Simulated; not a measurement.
## Single-point calculation of Hf₄ScN

- system: Hf₄ScN (P4/mmm, 6 atoms in the cell)
- method: DFT, PBE, plane waves, PAW, no spin polarisation

The structure was made by a generator, so it may or may not be a known phase.

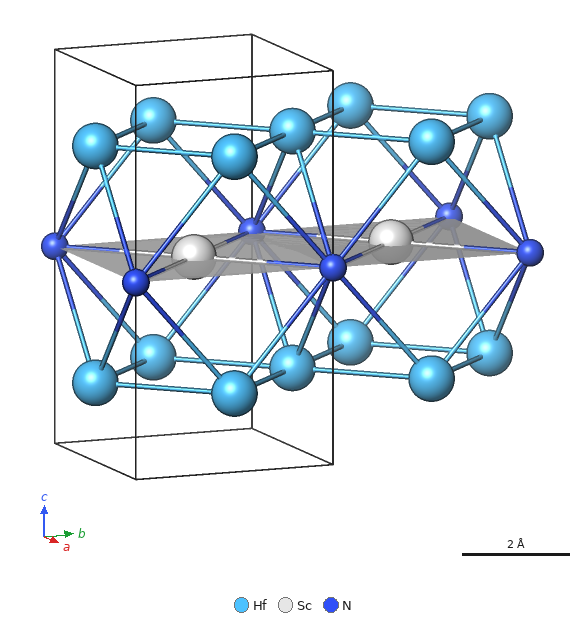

The structure (polyhedral view of the cell of the calculation, repeated 1 × 2 × 1, seen slightly off an axis; polyhedra are completed across the faces of the cell).

### The input
```yaml
crystal:
  lattice:
    - [3.993386397, 0.0, 0.0]
    - [0.0, 3.993386397, 0.0]
    - [0.0, 0.0, 7.5109795364]
  atoms:
    - { symbol: Hf, position: [0.0, 0.5, 0.1994122248] }
    - { symbol: Hf, position: [0.5, 0.0, 0.8005877752] }
    - { symbol: Hf, position: [0.0, 0.5, 0.8005877752] }
    - { symbol: Hf, position: [0.5, 0.0, 0.1994122248] }
    - { symbol: Sc, position: [0.5, 0.5, 0.5] }
    - { symbol: "N", position: [0.0, 0.0, 0.5] }
basis:
  ecutwfc: 420
  ecutrho_ratio: 8
kpoints:
  mp_grid: { grid: [10, 10, 6] }
hamiltonian:
  xc: pbe
scf:
  occupations: { method: gaussian, width: 0.1 }
output:
  forces: true
  eigenvalues: true
  stress: true
accuracy: medium
```

Hardware: 1 thread of Intel Xeon @ 2.50GHz (Skylake/Cascade Lake), 189 GiB of memory available, shared host.

Command:
```bash
dft run input.yaml --threads 1 --pin off --max-ram 2560MiB --backend cpu --events-out ev --progress --plain --runs-dir out
```

### Log
```
Engine: dft, x86_64-unknown-linux-gnu
Pseudopotentials: kind: paw
Pseudopotential: Hf, paw, valence charge 26, recommended cutoff 420 eV (normal), Hf.paw
Pseudopotential: Sc, paw, valence charge 11, recommended cutoff 420 eV (normal), Sc.paw
Pseudopotential: N, paw, valence charge 5, recommended cutoff 420 eV (normal), N.paw
Functional definition: PBE
  parameter kappa = 0.804
  parameter beta = 0.06672455060314922
  exchange = pbe_x(kappa = kappa, mu = beta*pi^2/3)
  correlation = pbe_c(beta = beta)
Crystal: 6 atoms, lattice volume = 119.779 Å³
Basis set: ecut = 420 eV, 2377 PW (Γ), exchange–correlation on 80×80×144 points (8 copies of the dense FFT grid, shifted against one another)
Bands: 72, of which v1, the nominal top of the filled ones, is band 60 counted from 1 (59 counted from 0)
Symmetry: 16 space group operations
Space group: P4/mmm (ITA 123), of the structure as read, at distance tolerance 4.9e-5 Å
k-points: 84 of 600
Non-local potential: Hf, projectors of the file, l = 0: 3, l = 1: 2, l = 2: 2, l = 3: 3
Non-local potential: Sc, projectors of the file, l = 0: 3, l = 1: 2, l = 2: 3, l = 3: 1
Non-local potential: N, projectors of the file, l = 0: 2, l = 1: 2, l = 2: 1
PAW form: soft (Blöchl's): semilocal exchange-correlation on the pseudo side does not see the compensation charge
PAW one-centre angular grid: Hf, 590 points (default); XC on 64 Gauss nodes
PAW one-centre angular grid: Sc, 590 points (default); XC on 64 Gauss nodes
PAW one-centre angular grid: N, 110 points (default); XC on 64 Gauss nodes
Initial density: superposition of atomic densities (neutral atoms: chi_scale 0, normalization atom), corrected by the library's trained network
Initial wavefunctions: pseudopotential atomic-orbital guess
Functional: x = pbe(κ = 0.804, μ = 0.2195149727645171), c = pbe(β = 0.06672455060314922)
SCF iter   1: F=—  HF=-65400.294783 eV  |F-HF|=—  |Δ(HF+E_count)|=         —  Δρ=9.06e-3  dr2=3.00e-1  ethr=1.77e-3  ⟨swp⟩=4.2  Hψ=17191  notcnv=0
preconditioner: auto → Kerker (q_TF=auto, 2.729 Å⁻¹)  [metal: Δε(μ)=0.013 eV  Ē_g=16.663 eV  σ=0.100 eV  W_gap=0.07  n_scr=38 (ndim 8)  ℏωp=35.6 eV  f_vac=0.000  D(μ)=6.63/eV (n_scr^D=58)]
SCF iter   2: F=—  HF=-65400.278499 eV  |F-HF|=—  |Δ(HF+E_count)|=   1.63e-2  Δρ=4.85e-3  dr2=1.01e-1  ethr=2.50e-4  ⟨swp⟩=1.0  Hψ=6976  notcnv=0  defer=5
SCF iter   3: F=—  HF=-65400.270150 eV  |F-HF|=—  |Δ(HF+E_count)|=   8.35e-3  Δρ=8.83e-4  dr2=3.02e-3  ethr=8.38e-5  ⟨swp⟩=2.0  Hψ=6125  notcnv=0  defer=5
SCF iter   4: F=—  HF=-65400.269657 eV  |F-HF|=—  |Δ(HF+E_count)|=   4.93e-4  Δρ=2.70e-4  dr2=1.61e-4  ethr=2.52e-6  ⟨swp⟩=2.0  Hψ=6588  notcnv=0  defer=5
SCF iter   5: F=—  HF=-65400.269651 eV  |F-HF|=—  |Δ(HF+E_count)|=   5.55e-6  Δρ=1.55e-4  dr2=3.77e-5  ethr=1.34e-7  ⟨swp⟩=2.0  Hψ=10816  notcnv=0  defer=5
SCF iter   6: F=—  HF=-65400.269628 eV  |F-HF|=—  |Δ(HF+E_count)|=   2.35e-5  Δρ=6.24e-5  dr2=5.18e-6  ethr=3.14e-8  ⟨swp⟩=2.2  Hψ=11060  notcnv=0  defer=63
SCF iter   7: F=—  HF=-65400.269642 eV  |F-HF|=—  |Δ(HF+E_count)|=   1.37e-5  Δρ=1.83e-5  dr2=5.73e-7  ethr=4.32e-9  ⟨swp⟩=2.0  Hψ=9021  notcnv=0  defer=68
SCF iter   8: F=-65400.269642 eV  HF=-65400.269642 eV  |F-HF|=2.98e-8  |Δ(HF+E_count)|=   2.61e-8  Δρ=5.17e-6  dr2=3.86e-8  ethr=8.33e-11  ⟨swp⟩=9.3  Hψ=26587  notcnv=0
SCF 1 converged in 8 iterations: F = -65400.269642 eV  dr2 = 3.86e-8
  greatest PAW one-centre occupation: 0.998 electrons in one spin orbital (limit 2), on the Hf atom at site 2 (counted from 0), in its partial waves of l = 0
```

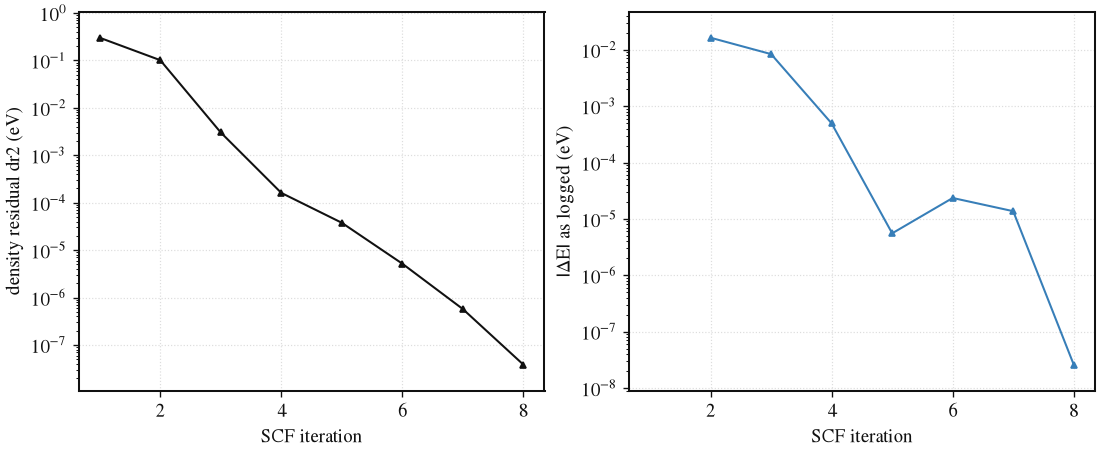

Convergence of the self-consistent field: density residual dr2 and size of the energy change against the SCF iteration. The residual falls at every step.

```
SCF converged after 8 iterations
Free energy (F): -65400.269642 eV
Harris-Foulkes:  -65400.269642 eV  (|F-HF|=2.98e-8)
Internal energy: -65400.234737 eV  (E = F + TS)
E sigma→0 (E₀):  -65400.252189 eV
Entropy (-TS):   -0.034904 eV (-5.817 meV/atom)
Fermi energy:    17.139744 eV
--- Per-component energies (eV) ---
  E_band       = -156.386623
  E_kinetic    = 2096.261054
  E_local      = -23895.787975  (includes V_loc(G=0)·N_el)
  E_nonlocal   = -4846.525859
  E_hartree    = 11108.615357
  E_xc         = -1366.997744
  E_vxc        = -1273.095140  (∫ρ·V_xc dr)
  E_paw        = -28796.018043  (= ΣΔE_a)
  E_vpaw       = 5545.525407  (= ΣTr[D̂ρ^β])
  E_aug_tail   = 0.000001  (compensation charges beyond the density's cutoff)
  E_ewald      = -19699.781528
  E_smearing   = -0.034904  (= −TS)
  E_closure    = 0.000000  (closes the sum)
  Σ components = -65400.269642   (vs F -65400.269642, Δ=0.00e0)
--- Forces (eV/Å), atoms counted from 1 ---
  atom   1  Hf     0.00000000     0.00000000     0.00491627
  atom   2  Hf     0.00000000     0.00000000    -0.00491627
  atom   3  Hf    -0.00000000     0.00000000    -0.00491627
  atom   4  Hf    -0.00000000     0.00000000     0.00491627
  atom   5  Sc     0.00000000    -0.00000000    -0.00000000
  atom   6  N      0.00000000     0.00000000     0.00000000
  max |Σ_I F_I| component: 2.60e-18 eV/Å
--- Stress (GPa, compression-positive) ---
        0.046371       0.000000      -0.000000
        0.000000       0.046371       0.000000
       -0.000000       0.000000      -0.011952
  P = ⅓ Tr σ = 0.0269 GPa (0.269 kbar)
--- Band table (eV; the first three rows and the last of 84) ---
  k-point 0: bands = ["-44.6201", "-44.5985", "-44.4494", "-44.4292", "-31.9506", "-13.7408", "-13.7408", "-13.6911", "-13.6911", "-13.6558", "-13.3566", "-13.3069", "-13.0258", "-12.7054", "-12.7054", "-12.6725", "-12.6725", "-10.6852", "-10.6852", "-10.4760", "3.7595", "5.4091", "5.4215", "5.4215", "5.4363", "5.4429", "5.4434", "5.4434", "5.4480", "5.4555", "5.4651", "5.4683", "5.4683", "5.4698", "5.4828", "5.4828", "5.5006", "5.5054", "5.5146", "5.5279", "5.5279", "5.5320", "5.5320", "5.5380", "5.5413", "5.5427", "5.5427", "5.5494", "5.5494", "11.2153", "12.1086", "14.0066", "14.2697", "14.5213", "14.5213", "15.5253", "15.6746", "15.9631", "16.1876", "16.3019", "16.9362", "16.9362", "17.2215", "17.2215", "17.3916", "19.6699", "19.9792", "20.0180", "20.9544", "21.1034", "21.1034", "21.1334"]
  k-point 1: bands = ["-44.6201", "-44.5985", "-44.4494", "-44.4292", "-31.9506", "-13.7397", "-13.7397", "-13.6922", "-13.6922", "-13.6599", "-13.3556", "-13.3018", "-13.0269", "-12.7049", "-12.7049", "-12.6731", "-12.6731", "-10.6851", "-10.6851", "-10.4773", "3.7634", "5.4092", "5.4216", "5.4216", "5.4365", "5.4427", "5.4433", "5.4433", "5.4479", "5.4548", "5.4659", "5.4683", "5.4683", "5.4701", "5.4828", "5.4828", "5.5004", "5.5055", "5.5144", "5.5279", "5.5279", "5.5319", "5.5319", "5.5380", "5.5413", "5.5426", "5.5426", "5.5494", "5.5494", "11.1242", "12.2333", "14.0099", "14.2718", "14.5564", "14.5564", "15.5439", "15.7253", "15.9392", "16.1878", "16.3045", "16.4831", "16.4831", "17.3229", "17.7873", "17.7873", "19.5234", "19.6801", "19.9826", "20.5986", "20.5986", "21.0740", "21.5377"]
  k-point 2: bands = ["-44.6200", "-44.5986", "-44.4494", "-44.4293", "-31.9506", "-13.7374", "-13.7374", "-13.6946", "-13.6946", "-13.6679", "-13.3537", "-13.2920", "-13.0289", "-12.7036", "-12.7036", "-12.6744", "-12.6744", "-10.6850", "-10.6850", "-10.4799", "3.7711", "5.4093", "5.4217", "5.4217", "5.4367", "5.4426", "5.4432", "5.4432", "5.4476", "5.4534", "5.4672", "5.4683", "5.4683", "5.4707", "5.4828", "5.4828", "5.4998", "5.5055", "5.5141", "5.5279", "5.5279", "5.5319", "5.5319", "5.5380", "5.5413", "5.5425", "5.5425", "5.5496", "5.5496", "10.9817", "12.4664", "13.8294", "14.5037", "14.6383", "14.6383", "15.5897", "15.7270", "15.8828", "16.0406", "16.0740", "16.0740", "16.6120", "17.1149", "18.5427", "18.5427", "18.7097", "19.7004", "20.0139", "20.0139", "20.1373", "21.1747", "21.5669"]
  k-point 83: bands = ["-44.5336", "-44.5336", "-44.5128", "-44.5128", "-31.9478", "-13.9180", "-13.9137", "-13.8647", "-13.8453", "-13.4963", "-13.4963", "-13.1702", "-13.1702", "-12.6064", "-12.5781", "-12.5780", "-12.5496", "-10.7002", "-10.7002", "-10.4738", "3.9955", "5.4103", "5.4232", "5.4232", "5.4269", "5.4418", "5.4424", "5.4454", "5.4465", "5.4490", "5.4490", "5.4538", "5.4552", "5.4800", "5.4829", "5.4829", "5.4900", "5.4900", "5.4928", "5.4994", "5.5073", "5.5073", "5.5114", "5.5218", "5.5218", "5.5953", "5.5960", "5.5964", "5.5974", "13.5047", "13.5047", "13.5931", "14.4027", "14.4027", "14.7561", "15.3799", "15.7734", "16.2161", "16.2161", "17.2323", "17.2323", "17.7942", "18.2205", "18.9283", "18.9283", "19.5988", "19.6329", "20.3020", "20.4860", "20.4860", "20.6669", "20.6669"]
```

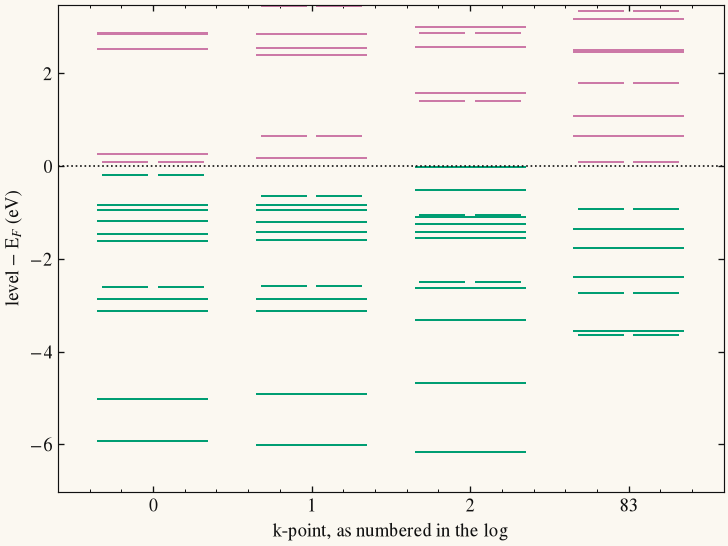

Kohn–Sham levels near the Fermi level (dotted) at the few k-points that the log prints; levels within 0.02 eV of each other stand side by side. The system is metallic on the full mesh.

### Results in brief

```tsv
quantity	value
outcome	converged
space group (tolerance 0.01 Å)	P4/mmm (123)
electrons treated	120
free energy	−65400.2696 eV
Fermi energy	17.140 eV
gap on the k-point mesh	none (metallic)
pressure	0.03 GPa
largest force (length of the vector)	0.005 eV/Å
wall time	78 s
peak memory	0.85 GiB
```

### Remarks

Settings chosen away from the usual ones: accuracy set to medium; basis.ecutrho_ratio set to 8. Spin–orbit coupling is left out, which matters for Hf.
